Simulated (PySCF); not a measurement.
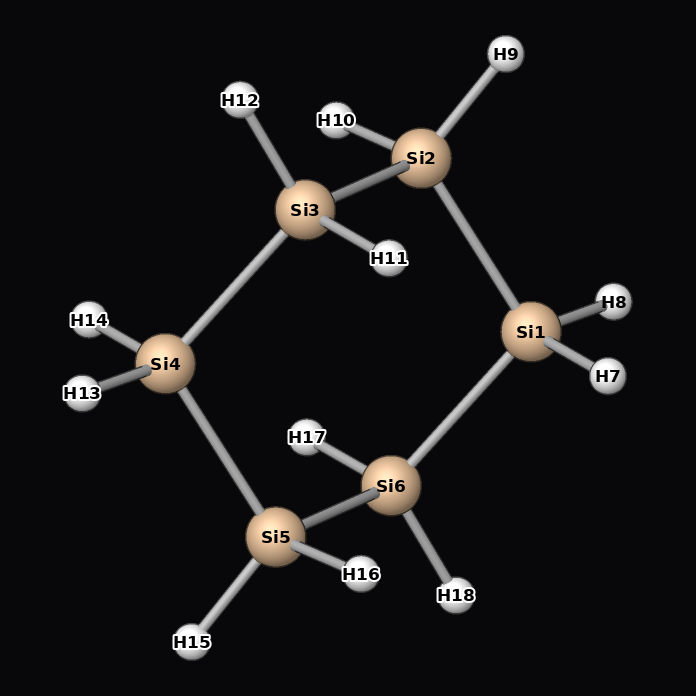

The questions are on isotropic NMR shieldings of the H atoms. The computed structure is the end point of a PBE0-D3(BJ)/def2-SVP optimisation. No frequency run is at hand to confirm it as a minimum. Method: GIAO PBE0/pcSseg-1 NMR shielding, non-relativistic, gas phase (PySCF 2.14.0).

List the isotropic NMR shieldings of the H atoms.

```
atom  σ (ppm)
  H7    27.78
  H8    27.44
  H9    27.44
 H10    27.78
 H11    27.79
 H12    27.44
 H13    27.44
 H14    27.79
 H15    27.44
 H16    27.79
 H17    27.79
 H18    27.44
```

Run time: the PBE0/pcSseg-1 NMR shielding run behind this (18 atoms in its input) took 33 s on one thread (processor not recorded).
